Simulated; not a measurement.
# CSeO (built on the sites of a database entry of CSO): Grüneisen parameters

Wanted: mode Grüneisen parameters of CSeO (built on the sites of a database entry of CSO).

Calculated with an electronic-structure code; DFT PBEsol, scalar-relativistic, plane waves, norm-conserving pseudopotentials.

The structure was built from a prototype and need not be the compound's stable phase.

## (1) Starting point

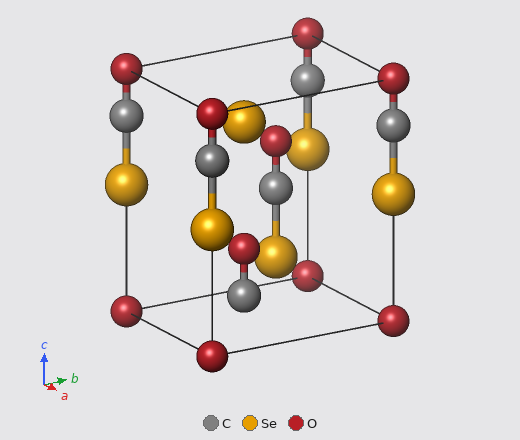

The starting structure, seen slightly off an axis (carbon grey, selenium orange, oxygen red). This picture shows the conventional cell, with its axes. Bonds to atoms that aren't drawn are left out. Some periodic images of atoms are drawn too.

## (2) The dispersion

The cell comes from relaxations at this level that are not shown. Stability and thermal properties need the whole zone. Linear response on a 2×2×2 q mesh gives force constants as far as a supercell of that size would, and the tensors from the zone-centre run are typed in so that the long-range dipole term is interpolated apart.

input.yaml reads:

```yaml
crystal:
  lattice:
    - [3.3348914292, 1.9254004644, 2.0083679804]
    - [-3.3348914292, 1.9254004644, 2.0083679804]
    - [0.0, -3.8508009288, 2.0083679804]
  atoms:
    - { symbol: C, position: [0.8068918496, 0.8068918496, 0.8068918496] }
    - { symbol: Se, position: [0.5231643836, 0.5231643836, 0.5231643836] }
    - { symbol: O, position: [1.0001437669, 1.0001437669, 1.0001437669] }
kpoints:
  mp_grid: { grid: [6, 6, 6] }
hamiltonian:
  xc: pbesol
  pseudopotentials: { kind: nc }
scf:
  occupations: { method: fixed }
output:
  eigenvalues: true
phonons:
  method: dfpt
  qmesh: [2, 2, 2]
  temperatures: { t_max: 1000, t_step: 50 }
  qpath:
    path:
      - [[0.0, 0.0, 0.0], [0.5, 0.0, 0.0], [0.5, -0.5, 0.5], [0.34800649, -0.65199351, 0.34800649]]
      - [[0.34800649, 0.34800649, 0.34800649], [0.0, 0.0, 0.0], [0.5, -0.5, 0.0]]
    npoints: 10
  non_analytic_term:
    high_frequency_dielectric_tensor: [[2.1551, 0.0, 0.0], [0.0, 2.1551, 0.0], [0.0, 0.0, 3.2914]]
    born_effective_charges:
      - { species: C, tensor: [[0.0201, 0.0, 0.0], [0.0, 0.0201, 0.0], [0.0, 0.0, 3.3917]] }
      - { species: Se, tensor: [[0.1134, 0.0, 0.0], [0.0, 0.1134, 0.0], [0.0, 0.0, -0.6709]] }
      - { species: O, tensor: [[-0.1335, 0.0, 0.0], [0.0, -0.1335, 0.0], [0.0, 0.0, -2.7209]] }
    source: "zone-centre run at this cell"
```

The run is started by

```bash
dft run input.yaml --threads 4 --pin off --max-ram 7168MiB --backend cpu --events-out ev --progress --plain --runs-dir out
```

Numbers of over 12 decimals in the logs are rounded to 6 here.

Log:

```text
Warning: phonons: the dynamical matrix that this run interpolates holds no multipole term above the dipole-dipole one, and a site of this crystal is no centre of inversion, so its interpolated transverse optical and acoustic branches and sound speeds can stay off near Gamma, and the density of states and the thermodynamics with them. What a run solves at a wave vector of phonons.qpoints, Gamma apart, where the deck admits one, is free of this, and under fd what a larger phonons.supercell samples
Engine: dft, aarch64-unknown-linux-gnu
Pseudopotentials: kind: nc
Pseudopotential: C, nc, valence charge 4, recommended cutoff 1115.666836 eV (normal), C.nc.paw (PseudoDojo's, or run here from an input of PseudoDojo's: the run reads no file of this project's for it)
Pseudopotential: Se, nc, valence charge 16, recommended cutoff 1170.089609 eV (normal), Se.nc.paw (PseudoDojo's, or run here from an input of PseudoDojo's: the run reads no file of this project's for it)
Pseudopotential: O, nc, valence charge 6, recommended cutoff 1142.878222 eV (normal), O.nc.paw (PseudoDojo's, or run here from an input of PseudoDojo's: the run reads no file of this project's for it)
Functional definition: PBEsol
  exchange = pbesol_x
  correlation = pbesol_c
Crystal: 3 atoms, lattice volume = 77.374 Å³
Basis set: ecut = 1170.089609 eV, 6989 PW (Γ), exchange–correlation on 100×100×100 points (8 copies of the dense FFT grid, shifted against one another)
Bands: 17, of which v1, the nominal top of the filled ones, is band 13 counted from 1 (12 counted from 0)
Symmetry: 6 space group operations
k-points: 32 of 216 (time reversal used)
Non-local potential: C, projectors of the file, l = 0: 2, l = 1: 2
Non-local potential: Se, projectors of the file, l = 0: 2, l = 1: 2, l = 2: 2
Non-local potential: O, projectors of the file, l = 0: 2, l = 1: 2, l = 2: 1
Initial density: superposition of atomic densities (chi_scale 0.1, normalization cell, long waves kept (reshape's long-wave potential 0.08 eV rms))
Initial wavefunctions: pseudopotential atomic-orbital guess
Functional: x = pbesol(κ = 0.804, μ = 0.123457), c = pbesol(β = 0.046)
SCF iter   1: F=—  HF=-3907.081757 eV  |F-HF|=—  |Δ(HF+E_count)|=         —  Δρ=6.20e-2  dr2=3.01e0  ethr=3.10e-3  ⟨swp⟩=5.0  Hψ=2711  notcnv=0  defer=64
preconditioner: auto → none  [insulator: Δε(μ)=4.659 eV  Ē_g=11.083 eV  n_scr=12 (ndim 8)  ℏωp=15.8 eV  f_vac=0.210  ε∞_Penn≈3.0]
SCF iter   2: F=—  HF=-3906.500722 eV  |F-HF|=—  |Δ(HF+E_count)|=   5.81e-1  Δρ=4.99e-2  dr2=1.70e0  ethr=3.10e-3  ⟨swp⟩=4.5  Hψ=1503  notcnv=0  defer=64
SCF iter   3: F=—  HF=-3906.142765 eV  |F-HF|=—  |Δ(HF+E_count)|=   3.58e-1  Δρ=1.89e-2  dr2=1.67e-1  ethr=3.10e-3  ⟨swp⟩=3.0  Hψ=1195  notcnv=0  defer=59
SCF iter   4: F=—  HF=-3906.106366 eV  |F-HF|=—  |Δ(HF+E_count)|=   3.64e-2  Δρ=6.91e-3  dr2=1.68e-2  ethr=6.43e-4  ⟨swp⟩=2.9  Hψ=902  notcnv=0  defer=64
SCF iter   5: F=—  HF=-3906.104182 eV  |F-HF|=—  |Δ(HF+E_count)|=   2.18e-3  Δρ=2.60e-3  dr2=5.19e-3  ethr=6.46e-5  ⟨swp⟩=3.0  Hψ=928  notcnv=0  defer=64
SCF iter   6: F=—  HF=-3906.103191 eV  |F-HF|=—  |Δ(HF+E_count)|=   9.91e-4  Δρ=5.34e-4  dr2=6.20e-5  ethr=2.00e-5  ⟨swp⟩=3.9  Hψ=856  notcnv=0  defer=64
SCF iter   7: F=—  HF=-3906.103189 eV  |F-HF|=—  |Δ(HF+E_count)|=   1.60e-6  Δρ=1.39e-4  dr2=5.15e-6  ethr=2.38e-7  ⟨swp⟩=2.3  Hψ=969  notcnv=0  defer=64
SCF iter   8: F=—  HF=-3906.103193 eV  |F-HF|=—  |Δ(HF+E_count)|=   3.84e-6  Δρ=1.66e-5  dr2=1.08e-7  ethr=1.98e-8  ⟨swp⟩=2.2  Hψ=753  notcnv=0  defer=64
SCF iter   9: F=—  HF=-3906.103347 eV  |F-HF|=—  |Δ(HF+E_count)|=   1.54e-4  Δρ=2.55e-6  dr2=2.62e-9  ethr=4.16e-10  ⟨swp⟩=2.2  Hψ=815  notcnv=0  defer=57
SCF iter  10: F=—  HF=-3906.103347 eV  |F-HF|=—  |Δ(HF+E_count)|=   1.03e-9  Δρ=4.80e-7  dr2=8.53e-11  ethr=1.01e-11  ⟨swp⟩=2.3  Hψ=944  notcnv=0  defer=57
SCF iter  11: F=-3906.103347 eV  HF=-3906.103347 eV  |F-HF|=1.82e-12  |Δ(HF+E_count)|=  2.41e-11  Δρ=5.43e-8  dr2=8.10e-13  ethr=1.00e-12  ⟨swp⟩=10.9  Hψ=3807  notcnv=0
SCF 1 converged in 11 iterations: F = -3906.103347 eV  dr2 = 8.10e-13
NSCF: frozen V_eff on 32 k-points
NSCF: frozen V_eff on 68 k-points
DFPT response loops at q = (0, 0, 0) (fractional): preconditioner auto → none (the input reference at scf.mixing.eps_inf says where Resta's filter doesn't serve); β = 0.50; Broyden in place of MSR1
NSCF: frozen V_eff on 136 k-points
DFPT response loops at q = (0, 0, -0.5) (fractional): mixed as the last ones told, above
NSCF: frozen V_eff on 224 k-points
DFPT response loops at q = (0, -0.5, -0.5) (fractional): mixed as the last ones told, above
NSCF: frozen V_eff on 136 k-points
DFPT response loops at q = (-0.5, -0.5, -0.5) (fractional): mixed as the last ones told, above
WARN: phonons: 76 modes above zero would be rigid motions if what is in doubt were free, and are counted in the zero-point energy, free energy, entropy and heat capacity. With what each adds to F at 1000 K, by the weight of its row in the mesh: 5.81 cm⁻¹ (-0.001 eV; rigid weight 0.942, of which rotation 0.000), 8.80 cm⁻¹ (-0.001 eV; rigid weight 0.944, of which rotation 0.000), 10.66 cm⁻¹ (-0.001 eV; rigid weight 0.998, of which rotation 0.000), 12.89 cm⁻¹ (-0.001 eV; rigid weight 0.927, of which rotation 0.000), 13.72 cm⁻¹ (-0.001 eV; rigid weight 0.936, of which rotation 0.000), 14.04 cm⁻¹ (-0.001 eV; [rest of the remark cut]
SCF converged after 11 iterations
Free energy (F): -3906.103347 eV
Harris-Foulkes:  -3906.103347 eV  (|F-HF|=1.82e-12)
Internal energy: -3906.103347 eV  (E = F + TS)
E sigma→0 (E₀):  -3906.103347 eV
Fermi energy:    0.294000 eV
--- Per-component energies (eV) ---
  E_band       = -571.226163
  E_kinetic    = 2536.856198
  E_local      = -3948.971088  (includes V_loc(G=0)·N_el)
  E_nonlocal   = -1505.223665
  E_hartree    = 1495.172621
  E_xc         = -817.557464
  E_vxc        = -644.232845  (∫ρ·V_xc dr)
  E_ewald      = -1666.379950
  E_smearing   = -0.000000  (= −TS)
  E_closure    = -0.000000  (closes the sum)
  Σ components = -3906.103347   (vs F -3906.103347, Δ=0.00e0)
--- Band table (eV; the first three rows and the last of 32) ---
  k-point 0: bands = [... 9 lower, -4.6034, -4.1062, 0.1804, 0.1804, 4.4033, 4.4033, 4.9481, 7.8066]
  k-point 1: bands = [... 9 lower, -4.6056, -4.2640, 0.0015, 0.2082, 4.4641, 4.5355, 5.4719, 7.8137]
  k-point 2: bands = [... 9 lower, -4.6100, -4.5440, -0.2955, 0.2650, 4.5903, 4.8813, 6.5423, 7.8659]
  k-point 31: bands = [... 9 lower, -4.8783, -4.8206, -0.5342, -0.5342, 5.2658, 5.2658, 6.6212, 8.9907]
--- Phonons (Γ-DFPT): 6 representative perturbations + reference (Σ response iterations 18) ---
  ASR residual: 7.987e-5 → 0.000e0 eV/Å²; symmetrization residual: 1.882e-5 eV/Å²
  ASR residual per site (eV/Å²): 4.64e-5 4.89e-5 7.99e-5
  Γ frequencies (cm⁻¹): 0.00 0.00 0.00 61.59 61.59 449.39 449.39 656.70 1986.70
--- Phonons (arbitrary-q DFPT): 4 irreducible q on the 2×2×2 mesh ---
  q = [0.0000, 0.0000, 0.0000] (star 1, of the zone-centre solve; hermiticity 3.20e-7, symmetrization 4.91e-16): -0.00 0.00 0.00 61.59 61.59 449.39 449.39 656.70 1986.70
  q = [0.0000, 0.0000, -0.5000] (star 3, 9 solved perturbations on 68 of 216 k-point pairs; hermiticity 6.93e-8, symmetrization 2.55e-14, the responses' own estimated error 6.9e-5 eV/Å²): 23.63 27.29 36.75 49.96 51.58 445.88 454.95 660.30 2020.86
  q = [0.0000, -0.5000, -0.5000] (star 3, 6 solved perturbations in 540 linear systems a pass and spin channel, the states on 112 of 216 k-point pairs; hermiticity 4.16e-8, symmetrization 8.31e-12, the responses' own estimated error 7.8e-5 eV/Å²): 18.04 24.80 29.34 48.31 58.41 446.11 449.23 658.92 2010.16
  q = [-0.5000, -0.5000, -0.5000] (star 1, 6 solved perturbations in 300 linear systems a pass and spin channel, the states on 68 of 216 k-point pairs; hermiticity 3.56e-8, symmetrization 5.23e-12, the responses' own estimated error 7.1e-5 eV/Å²): 23.59 23.59 36.95 36.95 55.09 453.09 453.09 660.08 1998.19
  sum rule: each row above includes the acoustic sum rule's correction from the zone centre's row sums; it moved no ω² by more than (1.17 cm⁻¹)²
  mesh force constants: q→R imaginary residual 0.00e0; ASR residual 7.987e-5 → 0.000e0 eV/Å²; symmetrization residual 1.421e-14 eV/Å²
  interpolated dispersion: 53 rows × 9 modes
  density of states and harmonic sums: on the 16×16×16 q-mesh, interpolated from the force constants of a 2×2×2 supercell (with the dipole–dipole term of supplied tensors)
  largest difference from the sums on the solved wave vectors: F 1.20e-1 eV, S 1.46e-4 and C_V 2.49e-5 eV/K
  zero-point energy: 0.232348 eV/cell   skipped modes (ω ≤ 0): 40, of them read as no rigid motion or as one in doubt: 37 (8.496e-2 modes/cell left out, lowest -14.12 cm⁻¹)   rigid motions above zero, counted: 76   left out of the sums: 9.52e-3 of the cell's modes: C_V's classical limit lies that fraction below 3 k_B per atom; for a crystal, a wire or a layer, F and S can be off by more, and a phonons.interpolated_qmesh denser along its periods is the remedy for the sampling
```

The job ended after 2.5 min (4 threads of Arm Neoverse V2, shared host; peak memory 1.6 GiB).

Numbers from this step:

```yaml
gap_on_the_k_mesh: 4.090 eV
volume_per_atom: 25.79 Å³
sum_rule_residual_before_enforcement: 7.99e-5 eV/Å²
lowest_frequency_on_the_path: -14.12 cm⁻¹
point_group: 3m
highest_frequency_on_the_path_or_at_a_solved_wavevector: 2055 cm⁻¹
highest_optical_mode_at_the_zone_centre_no_lo_to_term: 1987 cm⁻¹
lowest_optical_zone_centre_mode: 61.59 cm⁻¹
lowest_mode_on_the_q_mesh_acoustic_modes_at_gamma_apart: 18.04 cm⁻¹
```

Frequencies (cm⁻¹) solved at each irreducible wavevector; negative means imaginary. Frequencies by wavevector, by row:

```
q in reciprocal lattice units  star  mode 1  mode 2  mode 3  mode 4  mode 5  mode 6  mode 7  mode 8  mode 9
                        0 0 0     1       0       0       0    61.6    61.6   449.4   449.4   656.7    1987
                     0 0 -0.5     3    23.6    27.3    36.8      50    51.6   445.9   454.9   660.3    2021
                  0 -0.5 -0.5     3      18    24.8    29.3    48.3    58.4   446.1   449.2   658.9    2010
               -0.5 -0.5 -0.5     1    23.6    23.6      37      37    55.1   453.1   453.1   660.1    1998
```

Symmetry leaves 4 wavevectors to solve. The lowest mode among them, the acoustic zeros apart, lies at q = (0, -0.5, -0.5) and is real, 18.0 cm⁻¹. Between them the interpolated path dips to 14i cm⁻¹.

## (3) Relaxing at another volume, volume ratio 0.97

The volume is scaled by 0.97 and held, while shape and atoms relax as far as symmetry allows. The modes can then be followed against volume.

input.yaml reads:

```yaml
crystal:
  lattice:
    - [3.301203354, 1.9059506451, 1.9880800481]
    - [-3.301203354, 1.9059506451, 1.9880800481]
    - [0.0, -3.8119012901, 1.9880800481]
  atoms:
    - { symbol: C, position: [0.8068918496, 0.8068918496, 0.8068918496] }
    - { symbol: Se, position: [0.5231643836, 0.5231643836, 0.5231643836] }
    - { symbol: O, position: [1.0001437669, 1.0001437669, 1.0001437669] }
kpoints:
  mp_grid: { grid: [6, 6, 6] }
hamiltonian:
  xc: pbesol
  pseudopotentials: { kind: nc }
scf:
  occupations: { method: fixed }
output:
  forces: true
  stress: true
  eigenvalues: true
relax:
  adjacent_minimum: "off"
  f_tol: 0.001
  max_steps: 60
  cell: { stress_tol: 0.01, fix: [volume] }
```

Log:

```text
[...]
Crystal: 3 atoms, lattice volume = 75.053 Å³
Basis set: ecut = 1170.089609 eV, 6803 PW (Γ), exchange–correlation on 96×96×96 points (8 copies of the dense FFT grid, shifted against one another)
Bands: 17, of which v1, the nominal top of the filled ones, is band 13 counted from 1 (12 counted from 0)
Symmetry: 6 space group operations
[...]
F+E_penalty+E_count = -3906.10303104 eV   max|allowed force component| = 2.973e-4 eV/Å   (the final SCF, on the basis selected at the relaxed cell)
  cell:  # Å, volume = 75.0532 Å³
    - [3.290115, 1.899549, 2.001503]
    - [-3.290115, 1.899549, 2.001503]
    - [0, -3.799097, 2.001503]
  atoms:
    - { symbol: C, position: [0.806991, 0.806991, 0.806991] }
    - { symbol: Se, position: [0.522302, 0.522302, 0.522302] }
    - { symbol: O, position: [1.000907, 1.000907, 1.000907] }
[key lines of the parts left out:]
SCF converged after 8 iterations
Free energy (F): -3906.103031 eV
Fermi energy:    0.537491 eV
P = ⅓ Tr σ = 0.0579 GPa (0.579 kbar)
```

It took 23 s on 4 threads; peak memory 0.56 GiB; 88 s of CPU time.

The steps of the relaxation:

```
step  energy less that of the first step (eV)  largest force component (eV/Å)  pressure (GPa)  volume (Å³)
   1                                   0.0000                          1.2593            1.96        75.05
   2                                  -0.0126                          0.2278            0.46        75.05
   3                                  -0.0134                          0.0548            0.09        75.05
   4                                  -0.0134                          0.0097            0.05        75.05
   5                                  -0.0134                          0.0008            0.06        75.05
   6                                  -0.0134                          0.0002            0.06        75.05
  7*                                  -0.0134                          0.0003            0.06        75.05
```

Relaxation steps marked * repeat the geometry before them on a plane-wave basis chosen anew for their cell, so energy and pressure can jump there.

The run keeps the 6 symmetry operations that it works with, so distortions that break them were not tested.

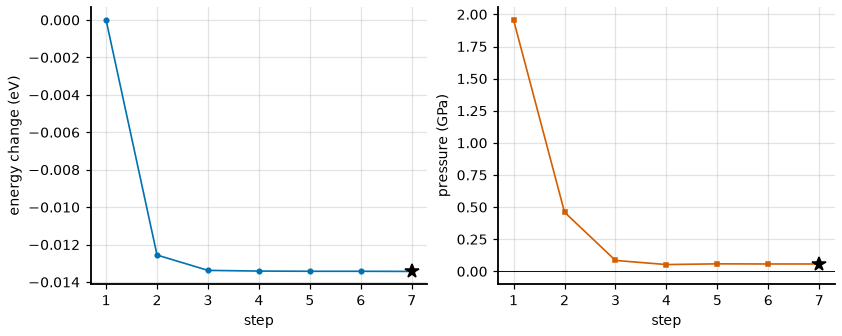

Energy and pressure along the relaxation. Stars mark steps on a basis chosen anew.

```
conventional cell, symmetrised  before  after  change
                         a (Å)   6.602  6.580  -0.3 %
                         b (Å)   6.602  6.580  -0.3 %
                         c (Å)   5.964  6.005  +0.7 %
              volume (Å³/atom)   25.02  25.02  +0.0 %
```

The relaxed structure:

```xyz
3
Lattice="3.2901 1.8995 2.0015 -3.2901 1.8995 2.0015 0.0000 -3.7991 2.0015" Properties=species:S:1:pos:R:3 pbc="T T T"
C     0.0000    0.0000    4.8456
Se    0.0000    0.0000    3.1362
O     0.0000    0.0000    6.0100
```

This step gave:

| Property | Result |
| --- | --- |
| pressure | 0.05794 GPa |
| gap on the k-mesh | 4.042 eV |
| volume per atom | 25.02 Å³ |
| direct gap on mesh | 4.185 eV |

The relaxation ends with a largest force component of 3.0e-4 eV/Å.

(Continued in part 2 of 2.)

[Logs are printed without paths, hosts, clocks, repeated set-up lines and the standing remarks that a program may print on its own settings, such as how far it seeks lower states.]

[Hosts, paths, dates, database ids (printed as entryN), source tags and the programs' standing remarks are cut or masked in the printed files.]
